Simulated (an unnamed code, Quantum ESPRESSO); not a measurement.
**Ga1-xAlxN: band gap against composition**

How far does the gap depart from the straight line between the end members?

Calculated with Quantum ESPRESSO 7.5, PBEsol, GBRV 1.5 ultrasoft potentials, cutoff 680 eV, Fermi–Dirac smearing 0.02 eV, k-mesh 5×5×5, no spin polarisation, no spin-orbit coupling.

Each composition is one ordered cell of the wurtzite structure with 8 sites to fill (x is the share of Al on the Ga sites), chosen so that its near-neighbour pairs are as close to random as the cell allows, with cell and atoms relaxed. The cell at x = 0.125: a = 6.3483 Å, b = 6.3483 Å, c = 5.1658 Å, α = 90.00°, β = 90.00°, γ = 120.00°.

```
atom       x       y       z
  Ga  0.3325  0.1675  0.5001
  Ga  0.1673  0.8336  0.0006
  Ga  0.3325  0.6650  0.5001
  Ga  0.6664  0.3327  0.0006
  Ga  0.8350  0.1675  0.5001
  Ga  0.6664  0.8336  0.0006
  Ga  0.8333  0.6667  0.5005
  Al  0.1667  0.3333  0.0010
   N  0.3299  0.1701  0.1211
   N  0.1667  0.3333  0.6332
   N  0.3299  0.6597  0.1211
   N  0.1673  0.8336  0.6226
   N  0.8403  0.1701  0.1211
   N  0.6664  0.3327  0.6226
   N  0.8333  0.6667  0.1233
   N  0.6664  0.8336  0.6226
```

```csv
x,formula,space group,gap (eV)
0,GaN,P6_3mc,1.891
0.125,AlGa7N8,P3m1,2.147
0.25,AlGa3N4,Cmc2_1,2.403
0.5,AlGaN2,Cc,2.939
0.625,Al5Ga3N8,Cm,3.187
0.75,Al3GaN4,Cmc2_1,3.484
0.875,Al7GaN8,P3m1,3.757
1,AlN,P6_3mc,4.079
```

**Question.** Fit the trend and give the value at x = 0.375, a row left out above.

The law is y = (1 − x) y0 + x y1 − b x(1 − x). With w = x(1 − x) and δ the distance of each inner row from the straight line, b = −Σδw/Σw².

| x | w | δ |
| --- | --- | --- |
| 0.125 | 0.1094 | −0.018 |
| 0.25 | 0.1875 | −0.035 |
| 0.5 | 0.2500 | −0.046 |
| 0.625 | 0.2344 | −0.071 |
| 0.75 | 0.1875 | −0.048 |
| 0.875 | 0.1094 | −0.048 |

Σδw = −0.05104 and Σw² = 0.2117, so b = 0.241 eV. At x = 0.375 the law gives 2.655 eV. The run itself gives 2.636 eV, so the estimate misses by 0.019 eV; the fitted rows themselves lie up to 0.022 eV off the law.

One small ordered cell stands for each composition, so a random alloy may differ, and zone-edge valleys can fold onto Γ in it. Semilocal functionals give gaps that are too small, and the error differs from valley to valley, so the order of close valleys can be wrong too.

The same fit over all rows at other levels or in other programs gives b = 0.255 eV with PBEsol (unnamed code) and 0.412 eV with r2SCAN (unnamed code).

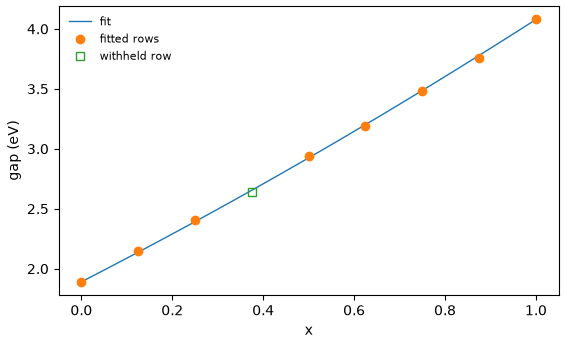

The fitted law, the rows behind it and the withheld row.

Measured cost of this study's runs, whether or not they are used above (16 atoms, k-mesh 5×5×5), on shared hosts:

| program | run | level | formula | cutoff | hardware | runs | wall time |
| --- | --- | --- | --- | --- | --- | --- | --- |
| unnamed code | cell relaxation and bands | PBEsol | various | 600 eV | 4 threads of Arm Neoverse V1 | 4 | 71 s to 2.9 min each |
| unnamed code | cell relaxation and bands | PBEsol | AlGa3N4 | 600 eV | 4 threads of AMD EPYC 7B13 (Zen 3) | 1 | 99 s |
| unnamed code | cell relaxation and bands | PBEsol | AlGaN2 | 600 eV | 4 threads of Intel Xeon Platinum 8581C at 2.10GHz (Emerald Rapids) | 1 | 67 s |
| unnamed code | cell relaxation and bands | PBEsol | Al5Ga3N8 | 600 eV | 4 threads of AMD EPYC 9B14 (Zen 4) | 1 | 69 s |
| unnamed code | cell relaxation and bands | PBEsol | Al7GaN8; AlN | 600 eV | 4 threads of Arm Neoverse V2 | 2 | 24 to 44 s each |
| unnamed code | cell relaxation and bands | r2SCAN | various | 600 eV | 4 threads of Arm Neoverse V1 | 4 | 51 s to 3.4 min each |
| unnamed code | cell relaxation and bands | r2SCAN | various | 600 eV | 4 threads of Arm Neoverse V2 | 5 | 68 s to 3.7 min each |

[Logs are printed without paths, hosts, clocks, repeated set-up lines and the standing remarks that a program may print on its own settings, such as how far it seeks lower states.]
